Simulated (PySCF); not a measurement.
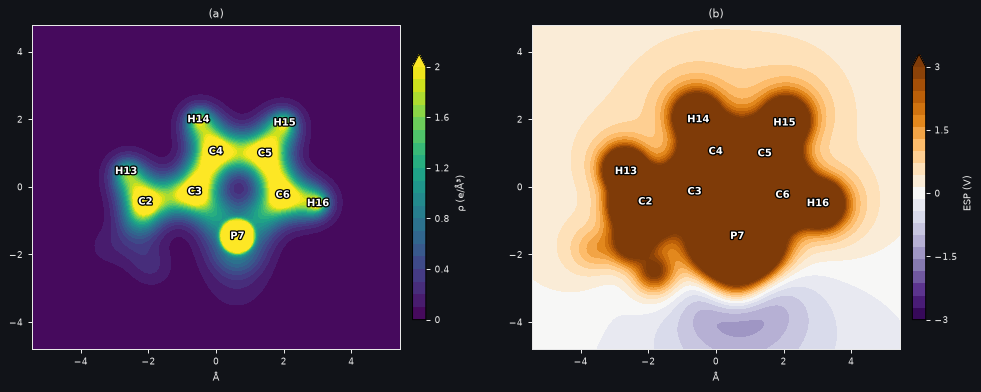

C6H9PS. (a) electron density; (b) electrostatic potential on the plane of atoms P7, C6 and H16.

Geometry: GFN2-xTB.

Level of theory: wB97X-D/def2-SVPD, SCF density, gas phase (PySCF 2.14.0).

```yaml
atoms:
  - { symbol: C, position_ang: [2.2341, -0.4838, 0.5030] }
  - { symbol: C, position_ang: [1.3732, -0.4900, -0.7561] }
  - { symbol: C, position_ang: [0.0113, 0.0353, -0.4668] }
  - { symbol: C, position_ang: [-0.7716, 0.8242, -1.2208] }
  - { symbol: C, position_ang: [-2.0752, 1.1287, -0.6596] }
  - { symbol: C, position_ang: [-2.3217, 0.5942, 0.5451] }
  - { symbol: P, position_ang: [-0.9086, -0.4201, 1.0423] }
  - { symbol: S, position_ang: [-1.1979, -2.2892, 1.4397] }
  - { symbol: H, position_ang: [1.7451, -1.0734, 1.2803] }
  - { symbol: H, position_ang: [3.2094, -0.9206, 0.3037] }
  - { symbol: H, position_ang: [2.3755, 0.5323, 0.8675] }
  - { symbol: H, position_ang: [1.2777, -1.5221, -1.1093] }
  - { symbol: H, position_ang: [1.8390, 0.0961, -1.5522] }
  - { symbol: H, position_ang: [-0.4815, 1.2161, -2.1833] }
  - { symbol: H, position_ang: [-2.7744, 1.7467, -1.2016] }
  - { symbol: H, position_ang: [-3.2324, 0.6871, 1.1109] }
  - { symbol: H, position_ang: [-0.3091, 0.3505, 2.0471] }
```

Q: Read the bonding off the picture.

A:
- The section cuts through C, P and H sites.
- C–C (1.34 Å): ρ at the midpoint is about 2.3 e/Å³.
- C–P (1.81 Å): ρ is about 1.2 e/Å³ halfway.
- C–H (1.08 Å): ρ is about 2 e/Å³ halfway.
- C–C (1.45 Å): ρ is about 1.9 e/Å³ halfway.
- Outside the dense part of the molecule the potential is most negative (−1.4 V) near S8, which lies off the plane.

Run time: the TDDFT wB97X-D/def2-SVPD run behind this (17 atoms in its input) took 79 s of wall time on one thread of Arm Neoverse V1, with a peak memory of 1.1 GiB. The host was shared, so the time is rough.
